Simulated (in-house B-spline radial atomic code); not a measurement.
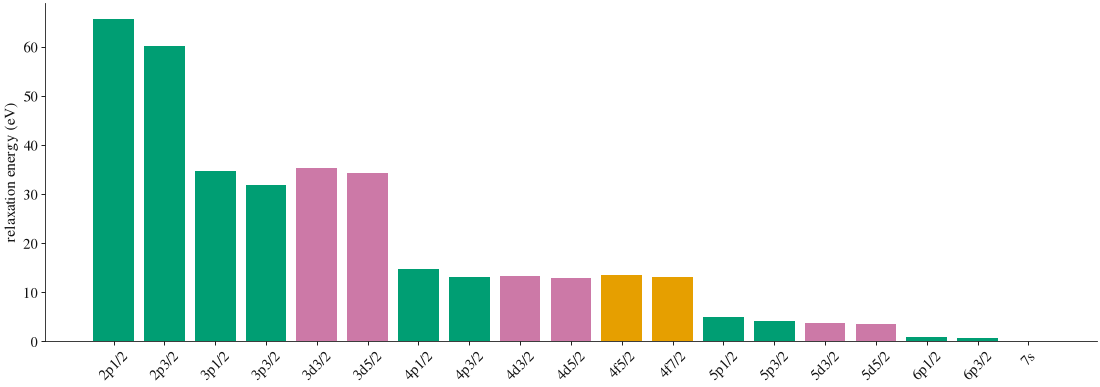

System: the actinium ion Ac²⁺, configuration [Rn] 7s1. Computed with an in-house B-spline radial code: Dirac-Hartree-Fock, average of configuration, Fermi nucleus, basis-set limit. One electron is taken from each of the shells shown in turn, and the ion is relaxed; bars are coloured by l. The plot shows the relaxation energy, Koopmans' value −ε less the difference of self-consistent energies.

**Which hole relaxes most, and what are the binding energies?**

Among the shells shown the largest bar is that of 2p1/2. 2p1/2: −ε = 19.26 keV, relaxed 19.19 keV, relaxation 65.6 eV; 2p3/2: −ε = 16.00 keV, relaxed 15.94 keV, relaxation 60.1 eV; 3p1/2: −ε = 4738 eV, relaxed 4703 eV, relaxation 34.8 eV; 3p3/2: −ε = 3987 eV, relaxed 3955 eV, relaxation 31.8 eV; 3d3/2: −ε = 3436 eV, relaxed 3401 eV, relaxation 35.4 eV; 3d5/2: −ε = 3283 eV, relaxed 3248 eV, relaxation 34.4 eV; 4p1/2: −ε = 1162 eV, relaxed 1148 eV, relaxation 14.7 eV; 4p3/2: −ε = 967.6 eV, relaxed 954.5 eV, relaxation 13.1 eV.

Timing: 20 timed runs behind this took 2 to 3 s of wall time each (median 2.8 s), on one thread (processor not recorded).
